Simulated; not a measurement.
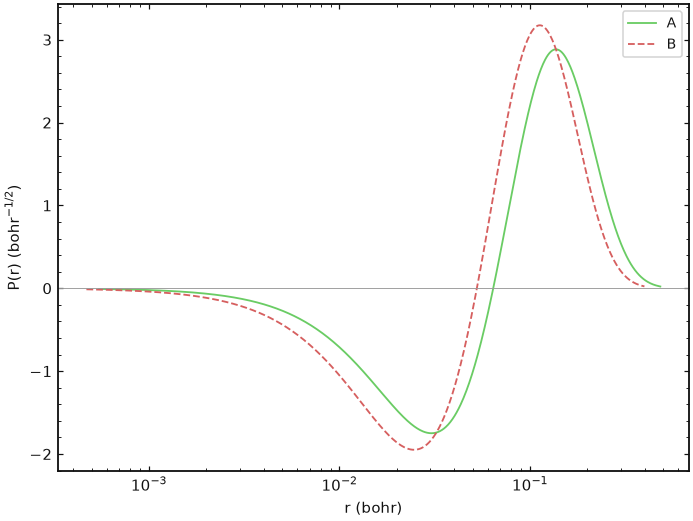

Two nuclei with the same 27 electrons, [Ar] 3d9 (high spin), were computed: Bh⁸⁰⁺; U⁶⁵⁺. Computed with the in-house radial solver: scalar-relativistic Kohn-Sham, PBE, spin-polarised, spherical densities, finite nucleus.

The plot shows P(r) = r R(r) of the 3p down orbital in both runs (large components where relativistic).

### Assign A and B.

A is U⁶⁵⁺ (⟨r⟩ = 0.147 bohr, eigenvalue −8401 eV); B is Bh⁸⁰⁺ (⟨r⟩ = 0.121 bohr, eigenvalue −12.52 keV). The larger nuclear charge pulls the orbital in.

Two timed runs behind this needed 0.15 s of wall time each, on one thread (processor not recorded).
